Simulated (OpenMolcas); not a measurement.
**Single-point calculation of CuH4S4 (charge −2) (part 1 of 2)**

CuH4S4, charge −2, multiplicity 2, computed with NEVPT2/ANO-RCC-VDZ, DKH2 (OpenMolcas 26.06).

The geometry comes from this level: GFN1-xTB.

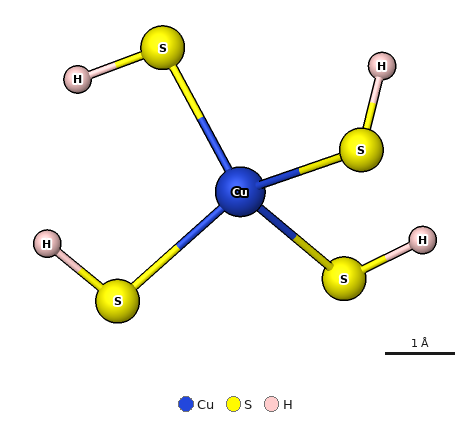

Figure 1. The input geometry (ball-and-stick view, seen at a tilt). Sticks mark near contacts. Bond lengths as drawn: Cu–S 2.40 to 2.44 Å and H–S 1.34 Å.

Input
```
&GATEWAY
 Coord
 9
 angstrom
 Cu       0.101860      -0.113410       0.139880
 S        2.497730      -0.397270       0.117360
 H        2.831470       0.900420       0.203160
 S        0.249810       2.112840       1.126980
 H        0.149420       2.851840       0.009530
 S       -1.478840       0.201570      -1.654790
 H       -2.024930      -1.024960      -1.678200
 S       -0.542870      -2.210210       1.118670
 H       -1.783660      -2.320820       0.617410
 Basis=ANO-RCC-VDZ
 Group=NoSym
 RICD

&SEWARD

&RASSCF
 FileOrb=$CurrDir/step2.RasOrb
 Spin=2
 Nactel=13 0 0
 Inactive=43
 Ras2=7
 OrbListing=Nothing
 OrbAppear=Compact

&CASPT2
 SC-NEVPT2
```

Hardware: 1 thread of Arm Neoverse V1, 24 GiB of memory available, shared host.

Launched with:
```bash
export MOLCAS_MEM=1860
pymolcas step8.input > step8.log
```

Log
```
--- Start Module: gateway ---

                                              &GATEWAY

                       available to each process: 1.9 GB of memory, 1 thread

++    Symmetry information:
      ---------------------

                    Character Table for C1

                             E
                    a        1  x, y, xy, Rz, z, xz, Ry, yz, Rx, I
--

++    Basis set information:
      ----------------------

      Basis set label: CU.ANO-RCC...5S4P2D.

      Electronic valence basis set:
      ------------------
      Associated Effective Charge  29.000000 au
      Associated Actual Charge     29.000000 au
      Nuclear Model: Point charge

      Shell  nPrim  nBasis  Cartesian Spherical Contaminant
         s      21       5        X
         p      15       4        X
         d      10       2                 X

      Basis set label: S.ANO-RCC...4S3P.

      Electronic valence basis set:
      ------------------
      Associated Effective Charge  16.000000 au
      Associated Actual Charge     16.000000 au
      Nuclear Model: Point charge

      Shell  nPrim  nBasis  Cartesian Spherical Contaminant
         s      17       4        X
         p      12       3        X

      Basis set label: H.ANO-RCC...2S.

      Electronic valence basis set:
      ------------------
      Associated Effective Charge   1.000000 au
      Associated Actual Charge      1.000000 au
      Nuclear Model: Point charge

      Shell  nPrim  nBasis  Cartesian Spherical Contaminant
         s       8       2        X

      Basis set label: S.ANO-RCC...4S3P.

      Electronic valence basis set:
      ------------------
      Associated Effective Charge  16.000000 au
      Associated Actual Charge     16.000000 au
      Nuclear Model: Point charge

      Shell  nPrim  nBasis  Cartesian Spherical Contaminant
         s      17       4        X
         p      12       3        X

      Basis set label: H.ANO-RCC...2S.

      Electronic valence basis set:
      ------------------
      Associated Effective Charge   1.000000 au
      Associated Actual Charge      1.000000 au
      Nuclear Model: Point charge

      Shell  nPrim  nBasis  Cartesian Spherical Contaminant
         s       8       2        X

      Basis set label: S.ANO-RCC...4S3P.

      Electronic valence basis set:
      ------------------
      Associated Effective Charge  16.000000 au
      Associated Actual Charge     16.000000 au
      Nuclear Model: Point charge

      Shell  nPrim  nBasis  Cartesian Spherical Contaminant
         s      17       4        X
         p      12       3        X

      Basis set label: H.ANO-RCC...2S.

      Electronic valence basis set:
      ------------------
      Associated Effective Charge   1.000000 au
      Associated Actual Charge      1.000000 au
      Nuclear Model: Point charge

      Shell  nPrim  nBasis  Cartesian Spherical Contaminant
         s       8       2        X

      Basis set label: S.ANO-RCC...4S3P.

      Electronic valence basis set:
      ------------------
      Associated Effective Charge  16.000000 au
      Associated Actual Charge     16.000000 au
      Nuclear Model: Point charge

      Shell  nPrim  nBasis  Cartesian Spherical Contaminant
         s      17       4        X
         p      12       3        X

      Basis set label: H.ANO-RCC...2S.

      Electronic valence basis set:
      ------------------
      Associated Effective Charge   1.000000 au
      Associated Actual Charge      1.000000 au
      Nuclear Model: Point charge

      Shell  nPrim  nBasis  Cartesian Spherical Contaminant
         s       8       2        X
--

++    Molecular structure info:
      -------------------------

                    ************************************************
                    **** Cartesian Coordinates / bohr, angstrom ****
                    ************************************************

     Center  Label                x              y              z                     x              y              z
        1      CU1              0.192488      -0.214314       0.264335              0.101860      -0.113410       0.139880
        2      S2               4.720026      -0.750731       0.221778              2.497730      -0.397270       0.117360
        3      H3               5.350703       1.701547       0.383917              2.831470       0.900420       0.203160
        4      S4               0.472072       3.992689       2.129684              0.249810       2.112840       1.126980
        5      H5               0.282363       5.389197       0.018009              0.149420       2.851840       0.009530
        6      S6              -2.794603       0.380912      -3.127100             -1.478840       0.201570      -1.654790
        7      H7              -3.826563      -1.936894      -3.171338             -2.024930      -1.024960      -1.678200
        8      S8              -1.025876      -4.176692       2.113980             -0.542870      -2.210210       1.118670
        9      H9              -3.370629      -4.385714       1.166736             -1.783660      -2.320820       0.617410

                    ***************************************
                    *    InterNuclear Distances / bohr    *
                    ***************************************

               1 CU1           2 S2            3 H3            4 S4            5 H5            6 S6
    1 CU1      0.000000
    2 S2       4.559403        0.000000
    3 H3       5.503818        2.537265        0.000000
    4 S4       4.610484        6.647198        5.665516        0.000000
    5 H5       5.609642        7.578462        6.278592        2.538778        0.000000
    6 S6       4.558380        8.304531        8.967570        7.165882        6.666509        0.000000
    7 H7       5.560926        9.271699       10.492869        9.040965        8.984810        2.537543
    8 S8       4.539387        6.952195        8.843504        8.305593        9.879818        7.167221
    9 H9       5.559740        8.919907       10.664389        9.267754       10.498229        6.441239

               7 H7            8 S8            9 H9
    7 H7       0.000000
    8 S8       6.387107        0.000000
    9 H9       5.002348        2.537485        0.000000

                    *******************************************
                    *    InterNuclear Distances / angstrom    *
                    *******************************************

               1 CU1           2 S2            3 H3            4 S4            5 H5            6 S6
    1 CU1      0.000000
    2 S2       2.412732        0.000000
    3 H3       2.912495        1.342663        0.000000
    4 S4       2.439763        3.517546        2.998062        0.000000
    5 H5       2.968495        4.010349        3.322488        1.343463        0.000000
    6 S6       2.412191        4.394569        4.745434        3.792022        3.527765        0.000000
    7 H7       2.942715        4.906372        5.552587        4.784273        4.754557        1.342810
    8 S8       2.402140        3.678943        4.679781        4.395130        5.228174        3.792730
    9 H9       2.942088        4.720211        5.643351        4.904284        5.555423        3.408557

               7 H7            8 S8            9 H9
    7 H7       0.000000
    8 S8       3.379911        0.000000
    9 H9       2.647129        1.342779        0.000000
--

            Nuclear Potential Energy            686.23891249 au

--- Stop Module: gateway /rc=_RC_ALL_IS_WELL_ ---
--- Module gateway spent 2 seconds ---

--- Start Module: seward ---

                                              &SEWARD

                       available to each process: 1.9 GB of memory, 1 thread

               SEWARD will generate:
                  Multipole Moment integrals up to order  2
                  Kinetic Energy integrals
                  Nuclear Attraction integrals (point charge)
                  One-Electron Hamiltonian integrals
                  Velocity integrals
                  Relativistic Douglas-Kroll-Hess integrals:
                    - Parametrization         : EXP
                    - DKH order of Hamiltonian: 2
                    - DKH order of Properties : 0
                         - multipole moment operators
                         - electric potential operators
                         - contact operators
                  Orbital angular momentum around (  0.2791  -0.1561   0.2967 )
                  Velocity quadrupole around (  0.2791  -0.1561   0.2967 )
                  Atomic mean-field integrals
                  RI decomposed two-electron repulsion integrals stored Cholesky style
                   - acCD auxiliary basis
                   - CD Threshold:   1.00E-04

                   Integrals are discarded if absolute value <: 1.00E-14
                   Integral cutoff threshold is set to       <: 1.00E-16

            Nuclear Potential Energy            686.23891249 au

      Basis set specifications :
      Symmetry species         a
      Basis functions           87

--- Stop Module: seward /rc=_RC_ALL_IS_WELL_ ---
--- Module seward spent 2 seconds ---

--- Start Module: rasscf ---

                                              &RASSCF

                       available to each process: 1.9 GB of memory, 1 thread

      Header of the ONEINT file:
      --------------------------

      OrdInt status: non-squared

      Cartesian coordinates in angstrom:
      -----------------------------------------------------
      No.  Label        X            Y            Z
      -----------------------------------------------------
       1   CU1        0.10186000  -0.11341000   0.13988000
       2   S2         2.49773000  -0.39727000   0.11736000
       3   H3         2.83147000   0.90042000   0.20316000
       4   S4         0.24981000   2.11284000   1.12698000
       5   H5         0.14942000   2.85184000   0.00953000
       6   S6        -1.47884000   0.20157000  -1.65479000
       7   H7        -2.02493000  -1.02496000  -1.67820000
       8   S8        -0.54287000  -2.21021000   1.11867000
       9   H9        -1.78366000  -2.32082000   0.61741000
      -----------------------------------------------------
      Nuclear repulsion energy =  686.23891249

++    Wave function specifications:
      -----------------------------

      Number of closed shell electrons          86
      Number of electrons in active shells      13
      Max number of holes in RAS1 space          0
      Max nr of electrons in RAS3 space          0
      Number of inactive orbitals               43
      Number of active orbitals                  7
      Number of secondary orbitals              37
      Spin quantum number                      0.5
      State symmetry                             1
--

++    Orbital specifications:
      -----------------------

      Symmetry species                           1
                                                 a
      Frozen orbitals                            0
      Inactive orbitals                         43
      Active orbitals                            7
      RAS1 orbitals                              0
      RAS2 orbitals                              7
      RAS3 orbitals                              0
      Secondary orbitals                        37
      Deleted orbitals                           0
      Number of basis functions                 87
--

++    CI expansion specifications:
      ----------------------------

      Number of CSFs                             7
      Number of determinants                     7
      Number of root(s) required                 1
      Root chosen for geometry opt.              1
      CI root used                               1

      highest root included in the CI            1
      max. size of the explicit Hamiltonian      7
--

++    Optimization specifications:
      ----------------------------

      RASSCF algorithm: LK RI/DF
      Maximum number of macro iterations       200
      Maximum number of SX iterations          100
      Threshold for RASSCF energy            1.000E-08
      Threshold for max MO rotation          1.000E-01
      Threshold for max BLB element          1.000E-04
      Level shift parameter                  5.000E-01
      Make Quasi-Newton update
--

      The MO-coefficients are taken from the file:
      step2.RasOrb
      Title: RASSCF average (pseudo-natural) orbitals

      Total molecular charge   -2.00

      ************************************************************************************************************************
      *                                            Wave function control section                                             *
      ************************************************************************************************************************

                                         RASSCF iterations: Energy and convergence statistics
                                         ----------------------------------------------------
```

The OpenMolcas run behind this (9 atoms in its input) needed 11 s on one thread of Arm Neoverse V1. The machine was shared, so the time is rough.
